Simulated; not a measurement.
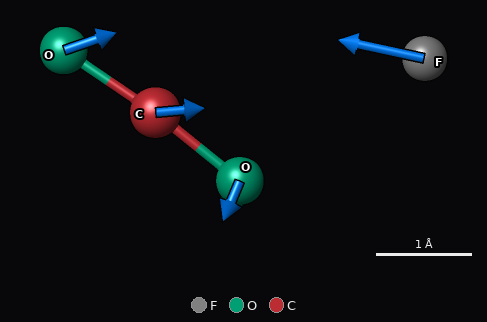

A relaxation of CO$_{2}$F (charge −1) (coarse preliminary run). The starting structure is drawn; blue arrows show the displacements, at their true length. The two geometries are superimposed by the best rigid fit.

Style: ball-and-stick. Shown face on.

Method: RKS PBE-D4/def2-SVPD. (force threshold 0.03 eV/Å; at most 250 steps)

Question: Which element moves most?

Answer: Fluorine: up to 0.96 Å, against 0.61 Å for oxygen.

Question: Describe the change and its energy.

Answer: The largest move after the best rigid fit is that of the F atom, 0.96 Å. By element the largest moves are F 0.96 Å, O 0.61 Å, C 0.55 Å. Near-neighbour distances that change, for instance: C–F 2.893 → 1.533 Å, C–O 1.143 → 1.230 Å, C–O 1.169 → 1.230 Å. Among the angles between lasting bonds that change: O–C–O 173.8° → 137.9°. Over 10 accepted moves (11 points after the start) the energy falls by 1.517 eV. The largest force component goes from 1.9 to 0.0077 eV/Å. The line search rejected the trial step at point 7 of the run, counted from 0.

Limits of the set-up: the start holds two separate molecules, 2.3 Å apart at their closest, whose relative position is a soft coordinate.

Cost: the run behind this (4 atoms in its input) took 12 s on 2 threads of Intel Xeon Platinum 8259CL. Command: `dft run in.yaml --threads 2 --pin off --events-out ev --progress --plain --max-ram 5222MiB`. The host was shared with other jobs. The program was a development build.
